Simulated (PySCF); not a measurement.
# C₄H₁₁NOSi: runs on many settings, part 2 of 2

PySCF 2.14.0. Atoms count from 0.

## (5) NMR shieldings: X3LYP/pcSseg-1

The job: settings as JSON, then the geometry in Å.

```
{"job": {"kind": "nmr", "xc": "X3LYP", "basis": "pcSseg-1", "pop": true, "grid": 3, "scf": {"damp": 0.1}}, "charge": 0, "multiplicity": 1}
C     -1.391167     2.184591    -0.000646
N     -0.698937     1.268939    -0.486944
Si    -0.825192    -0.466685    -0.452897
C     -2.160934    -1.203866     0.668185
O      0.539335    -1.106726     0.141720
C      1.858194    -0.952473    -0.300583
C      2.418123     0.423785     0.027541
H     -1.099410     3.219885    -0.167425
H     -2.296967     2.037892     0.596966
H     -1.018244    -0.768839    -1.875403
H     -3.138499    -0.844370     0.363029
H     -2.179396    -2.286948     0.623602
H     -2.010370    -0.918876     1.705294
H      2.444853    -1.730864     0.200729
H      1.903684    -1.123007    -1.382533
H      2.395843     0.586022     1.102313
H      3.443345     0.503363    -0.324094
H      1.806979     1.184496    -0.450512
```

With the program's defaults for keys left out, this is: GIAO X3LYP/pcSseg-1 NMR shielding, non-relativistic, gas phase.

Output:

```text
damping 0.10 in the first 6 cycles
final grid: 211528 points
cycle   1  E = -578.2093676537  dE =  6.939e-01  |g| = 8.698e-01  |ddm| = 3.652e+00
cycle   2  E = -578.0789867939  dE =  1.304e-01  |g| = 1.192e+00  |ddm| = 1.707e+00
cycle   3  E = -577.8433530066  dE =  2.356e-01  |g| = 1.695e+00  |ddm| = 2.045e+00
cycle   4  E = -576.9184197651  dE =  9.249e-01  |g| = 2.569e+00  |ddm| = 4.189e+00
cycle   5  E = -575.9488865314  dE =  9.695e-01  |g| = 3.644e+00  |ddm| = 4.820e+00
cycle   6  E = -562.3726294737  dE =  1.358e+01  |g| = 5.975e+00  |ddm| = 1.990e+01
cycle   7  E = -505.2055772380  dE =  5.717e+01  |g| = 1.694e+01  |ddm| = 2.479e+01
cycle   8  E = -557.9580512120  dE = -5.275e+01  |g| = 8.141e+00  |ddm| = 1.367e+01
cycle   9  E = -575.8435999794  dE = -1.789e+01  |g| = 3.465e+00  |ddm| = 4.779e+00
cycle  10  E = -574.2572662997  dE =  1.586e+00  |g| = 3.058e+00  |ddm| = 5.727e+00
cycle  11  E = -578.0867243145  dE = -3.829e+00  |g| = 1.093e+00  |ddm| = 5.880e+00
cycle  12  E = -578.1979527789  dE = -1.112e-01  |g| = 9.179e-01  |ddm| = 1.197e+00
cycle  13  E = -578.3559334454  dE = -1.580e-01  |g| = 1.632e-01  |ddm| = 7.219e-01
cycle  14  E = -578.3602924354  dE = -4.359e-03  |g| = 6.187e-02  |ddm| = 1.618e-01
cycle  15  E = -578.3611295463  dE = -8.371e-04  |g| = 8.636e-03  |ddm| = 4.677e-02
cycle  16  E = -578.3611451230  dE = -1.558e-05  |g| = 2.151e-03  |ddm| = 6.706e-03
cycle  17  E = -578.3611461006  dE = -9.776e-07  |g| = 6.958e-04  |ddm| = 2.725e-03
cycle  18  E = -578.3611462151  dE = -1.144e-07  |g| = 1.717e-04  |ddm| = 6.158e-04
cycle  19  E = -578.3611462219  dE = -6.850e-09  |g| = 3.833e-05  |ddm| = 1.714e-04
cycle  20  E = -578.3611462223  dE = -3.542e-10  |g| = 1.183e-05  |ddm| = 4.275e-05
converged SCF energy = -578.3611462223

GIAO shielding tensors (ppm)
atom      isotropic    diamagn.    paramagn.     s11        s22        s33       span
  0 C       15.175     251.944    -236.769    -75.874     -4.093    125.492    201.366
  1 N     -181.869     334.713    -516.582   -591.691   -212.540    258.623    850.314
  2 Si     364.199     883.305    -519.106    325.675    352.098    414.824     89.150
  3 C      186.987     254.455     -67.468    176.760    191.329    192.872     16.112
  4 O      271.314     401.355    -130.041    246.614    248.024    319.305     72.691
  5 C      115.703     240.861    -125.158     83.483    102.722    160.903     77.420
  6 C      159.917     248.884     -88.967    141.034    159.180    179.536     38.502
  7 H       23.378      29.444      -6.067     21.700     23.681     24.752      3.053
  8 H       23.252      30.821      -7.568     21.725     22.151     25.882      4.157
  9 H       26.577      31.258      -4.682     23.563     24.866     31.301      7.738
 10 H       32.105      30.597       1.508     27.887     29.207     39.221     11.333
 11 H       31.532      30.797       0.735     27.534     29.403     37.659     10.125
 12 H       31.695      33.139      -1.444     27.760     29.394     37.930     10.170
 13 H       27.530      28.619      -1.090     22.215     27.511     32.862     10.647
 14 H       27.504      29.826      -2.323     22.726     27.582     32.203      9.477
 15 H       30.533      31.413      -0.880     27.777     28.678     35.143      7.366
 16 H       30.931      28.274       2.658     27.117     28.019     37.658     10.541
 17 H       29.412      32.012      -2.599     24.362     29.758     34.117      9.755
```

Run time: 50 s. Hardware: 1 thread of Arm Neoverse V1, shared host; peak memory 0.86 GiB.

Shifts follow as δ = σ(reference) − σ, with reference shieldings (ppm) from runs at the same level and on the same kind of geometry: 1H TMS 31.81, 13C TMS 182.2, 29Si TMS 335.3, 15N NH3 266.7, 17O H2O 336.7. The references are single molecules in the gas phase, so shifts against H2O, NH3, PH3, H3PO4 or CFCl3 are not on the usual liquid scales and can be off by tens of ppm. Atoms listed in one row are averaged.

```
        atoms                               environment  σ (ppm)  δ (ppm)
           C0                                C=N carbon     15.2    167.0
           C5                       sp3 CH2 bonded to O    115.7     66.5
           C6                             methyl carbon    159.9     22.3
           C3                methyl carbon bonded to Si    187.0     -4.8
           H8                  hydrogen on a C=N carbon    23.25     8.56
           H7                  hydrogen on a C=N carbon    23.38     8.43
           H9   hydrogen on a silicon bonded to C, N, O    26.58     5.23
          H14        hydrogen on an sp3 CH2 bonded to O    27.50     4.31
          H13        hydrogen on an sp3 CH2 bonded to O    27.53     4.28
H15, H16, H17               hydrogen on a methyl carbon    30.29     1.52
H10, H11, H12  hydrogen on a methyl carbon bonded to Si    31.78     0.03
           N1                            imine nitrogen   -181.9    448.6
          Si2              silicon bonded to C, N, O, H    364.2    -28.9
           O4                    oxygen bonded to C, Si    271.3     65.4
```

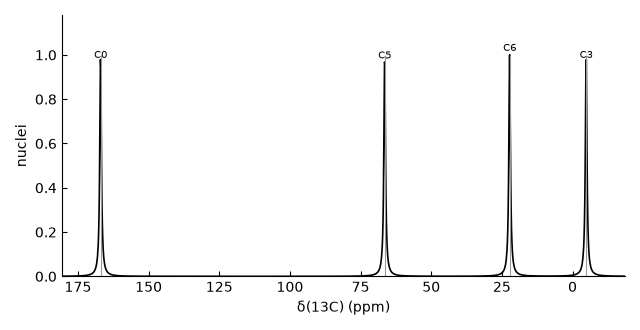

13C lines at the computed shifts, without couplings. Lines are broadened to a width of 0.69 ppm (Lorentzian).

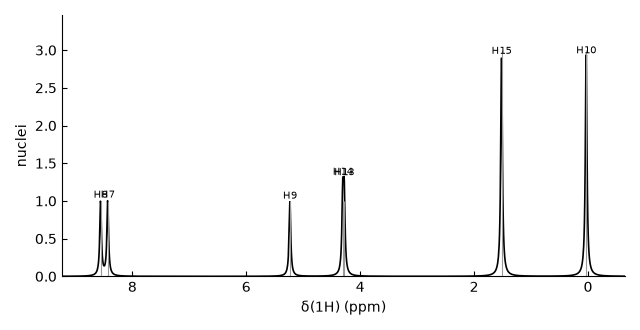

1H lines at the computed shifts, without couplings. Lines are broadened to a width of 0.03 ppm (Lorentzian).

The run also stored atomic charges by several schemes (e):

```csv
atoms,Mulliken,IAO,Hirshfeld,ESP fit
C0,0.09,-0.06,0.04,0.19
N1,-0.56,-0.53,-0.22,-0.57
Si2,1.04,1.25,0.46,1.07
C3,-0.55,-0.73,-0.21,-0.78
O4,-0.63,-0.65,-0.23,-0.54
C5,0.11,-0.02,0.02,0.24
C6,-0.24,-0.42,-0.12,-0.14
```

Mulliken charges:

C0 0.09; N1 -0.56; Si2 1.04; C3 -0.55; O4 -0.63; C5 0.11; C6 -0.24; H7 0.09; H8 0.07; H9 -0.17; H10 0.10; H11 0.12; H12 0.11; H13 0.08; H14 0.07; H15 0.08; H16 0.08; H17 0.11

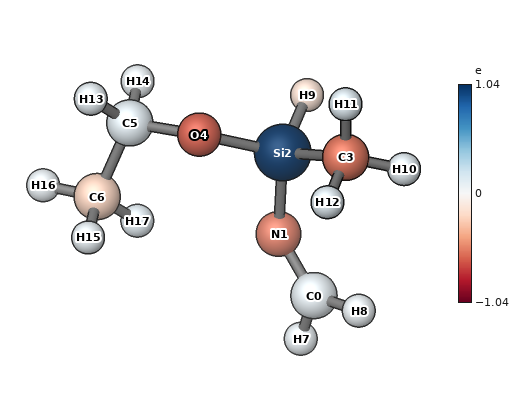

Mulliken charges, as colours on the atoms.

Mayer bond orders: C0–N1 1.99, N1–Si2 0.92, Si2–C3 0.93, Si2–O4 1.02, O4–C5 0.88, C5–C6 1.08.

## (6) NMR shieldings: BLYP/def2-SVP

The job: settings as JSON, then the geometry in Å.

```
{"job": {"kind": "nmr", "xc": "BLYP", "basis": "def2-SVP", "pop": false, "gauge": [0, 0, 50], "scf": {"max_cycle": 89}}, "charge": 0, "multiplicity": 1}
C     -1.530284     2.403050    -0.000711
N     -0.768831     1.395833    -0.535638
Si    -0.907711    -0.513354    -0.498187
C     -2.377027    -1.324253     0.735004
O      0.593269    -1.217399     0.155892
C      2.044013    -1.047720    -0.330641
C      2.659935     0.466164     0.030295
H     -1.209351     3.541874    -0.184168
H     -2.526664     2.241681     0.656663
H     -1.120068    -0.845723    -2.062943
H     -3.452349    -0.928807     0.399332
H     -2.397336    -2.515643     0.685962
H     -2.211407    -1.010764     1.875823
H      2.689338    -1.903950     0.220802
H      2.094052    -1.235308    -1.520786
H      2.635427     0.644624     1.212544
H      3.787680     0.553699    -0.356503
H      1.987677     1.302946    -0.495563
```

With the program's defaults for keys left out, this is: common gauge origin BLYP/def2-SVP NMR shielding, non-relativistic, gas phase.

Output:

```text
final grid: 138056 points
cycle   1  E = -577.8243226305  dE = -4.334e-01  |g| = 9.380e-01  |ddm| = 3.941e+00
cycle   2  E = -575.8649176926  dE =  1.959e+00  |g| = 2.876e+00  |ddm| = 4.210e+00
cycle   3  E = -577.9519034345  dE = -2.087e+00  |g| = 4.865e-01  |ddm| = 3.680e+00
cycle   4  E = -578.0026549708  dE = -5.075e-02  |g| = 2.776e-01  |ddm| = 7.975e-01
cycle   5  E = -578.0057865167  dE = -3.132e-03  |g| = 2.407e-01  |ddm| = 3.485e-01
cycle   6  E = -578.0201465559  dE = -1.436e-02  |g| = 3.256e-02  |ddm| = 1.994e-01
cycle   7  E = -578.0204436982  dE = -2.971e-04  |g| = 9.177e-03  |ddm| = 4.297e-02
cycle   8  E = -578.0204624144  dE = -1.872e-05  |g| = 3.683e-03  |ddm| = 1.185e-02
cycle   9  E = -578.0204663940  dE = -3.980e-06  |g| = 7.095e-04  |ddm| = 4.896e-03
cycle  10  E = -578.0204665223  dE = -1.283e-07  |g| = 2.851e-04  |ddm| = 1.160e-03
cycle  11  E = -578.0204665397  dE = -1.737e-08  |g| = 1.425e-04  |ddm| = 4.024e-04
cycle  12  E = -578.0204665452  dE = -5.510e-09  |g| = 1.656e-05  |ddm| = 1.399e-04
cycle  13  E = -578.0204665452  dE = -1.671e-11  |g| = 1.478e-05  |ddm| = 3.393e-05
converged SCF energy = -578.0204665452

GIAO shielding tensors (ppm)
atom      isotropic    diamagn.    paramagn.     s11        s22        s33       span
  0 C      261.104     928.755    -667.651   -694.918    313.074   1165.157   1860.074
  1 N     -817.588    -397.742    -419.846  -2300.003   -649.499    496.738   2796.741
  2 Si     330.484     194.784     135.700   -173.861    335.951    829.361   1003.223
  3 C      763.116    1331.106    -567.990   -258.960   1072.410   1475.897   1734.857
  4 O      734.084    1749.774   -1015.690   -715.853    977.558   1940.546   2656.399
  5 C      -88.525    -202.870     114.345   -918.048   -246.666    899.140   1817.188
  6 C      226.657     600.703    -374.045   -352.043    279.220    752.796   1104.839
  7 H      -38.558    -304.605     266.047  -1032.577    -39.179    956.082   1988.660
  8 H      661.861    1715.343   -1053.481   -458.500    968.895   1475.189   1933.689
  9 H    -2121.529   -3748.226    1626.697  -3267.050  -3228.033    130.495   3397.545
 10 H       45.056    -280.016     325.072  -1023.757     40.255   1118.671   2142.428
 11 H      285.239     404.221    -118.982   -850.499    397.562   1308.655   2159.154
 12 H     1403.566    3509.074   -2105.507     15.202   2045.297   2150.200   2134.998
 13 H      383.715    1150.211    -766.496   -761.155    542.249   1370.050   2131.205
 14 H    -1095.745   -3354.970    2259.225  -1924.987  -1623.894    261.645   2186.633
 15 H     1030.793    3139.062   -2108.269    -74.086   1537.303   1629.161   1703.247
 16 H     -237.505    -857.803     620.298  -1084.060   -377.986    749.531   1833.591
 17 H     -302.958   -1041.029     738.071   -975.213   -523.175    589.514   1564.727
```

Run time: 21 s. Hardware: 1 thread of Arm Neoverse V1, shared host.

A normal end doesn't make this result sound: all coordinates were scaled by 1.1; a common gauge origin replaces GIAOs, so the shieldings depend on where the origin lies. Its HOMO lies at -5.27 eV, against -6.67 eV in step 5 (X3LYP/pcSseg-1), a different level, so the two don't compare directly.

## (7) Run by run: electronic excitations

Excitations and ground-state properties, with basis size and wall time:

```csv
run,lowest singlet (eV),brightest (eV),f,gap (eV),α (Å³),μ (D),functions,time
PW91/3-21G,3.87,8.70,0.195,3.58,10.35,1.07,89,28 s
HF/6-311G**,4.50,8.38,0.511,13.80,10.69,1.37,200,14 s
```

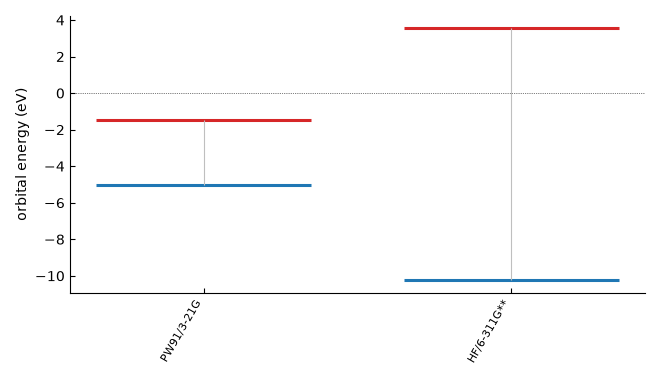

HOMO (blue) and LUMO (red) run by run.

## (8) Summary of results

The summary covers parts 1 to 2.

| quantity | value |
| --- | --- |
| lowest singlet (PW91/3-21G) | 3.87 eV (321 nm), f = 0.002 |
| brightest single state of those computed | state 19, 8.70 eV, f = 0.195 |
| lowest triplet | 3.22 eV |
| 13C shifts against TMS (X3LYP/pcSseg-1) | 167.0, 66.5, 22.3, -4.8 ppm |
| 1H shifts against TMS (X3LYP/pcSseg-1, means over atoms taken as alike) | 8.56, 8.43, 5.23, 4.31, 4.28, 1.52, 0.03 ppm |
| 15N shifts against NH3 (X3LYP/pcSseg-1) | 448.6 ppm |
| 29Si shifts against TMS (X3LYP/pcSseg-1) | -28.9 ppm |
| 17O shifts against H2O (X3LYP/pcSseg-1) | 65.4 ppm |
| range of the lowest singlet | 3.87 to 4.50 eV |
| property runs in this session | 5, of which 1 failed and 1 gave unsound results |

What this shows: Single values in the summary come from the first sound run of each kind (PW91/3-21G; X3LYP/pcSseg-1), which need not be the best level. The first singlet state (HOMO→LUMO 0.99) lies at 3.87 eV and is weak; of the 25 states computed, the strongest absorption comes from state 19 at 8.70 eV. The lowest triplet lies 0.65 eV below the lowest singlet (triplets in Tamm-Dancoff, singlets in full TDDFT). At PW91/3-21G, states above −ε(HOMO) (5.04 eV) lie where TDDFT describes them poorly and they hang on the basis; the brightest is among them. The basis of PW91/3-21G has no diffuse functions, so Rydberg states are missing and the high states are unreliable. At X3LYP/pcSseg-1: The widest tensor belongs to N1: span 850 ppm, with a paramagnetic part of -517 ppm. The lowest singlet runs from 3.87 eV (PW91/3-21G) to 4.50 eV (HF/6-311G**), while the orbital gap spans 3.58 to 13.80 eV. The lowest state need not be the same one in every run. The runs solved for a few states only, so the brightest column depends on that window.
